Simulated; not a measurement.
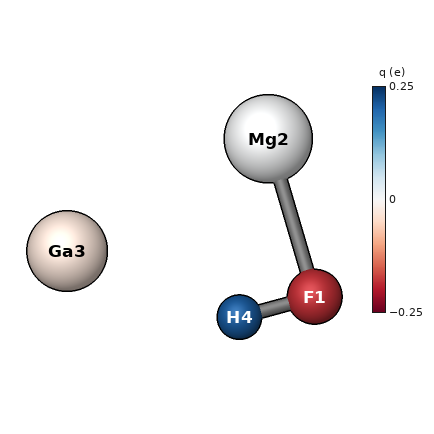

Atoms are coloured by their Mulliken charges. The species is neutral and a spin doublet. Computed geometry: PBE-D4/def2-SVP optimisation. No frequency run is at hand to confirm it as a minimum. Properties computed with UKS PBE-D4/def2-SVP.

List the Mulliken charges.

```json
{"atom": "F1", "value (e)": "−0.18"}
{"atom": "Mg2", "value (e)": "0.00"}
{"atom": "Ga3", "value (e)": "−0.03"}
{"atom": "H4", "value (e)": "0.21"}
```

Mulliken values depend strongly on the basis set and can even reverse the polarity of a bond.

Timing: the run behind this (4 atoms in its input) took 46 s (wall time) on 2 threads of Arm Neoverse V2. The host was shared, so the time is rough. The program was a development build.
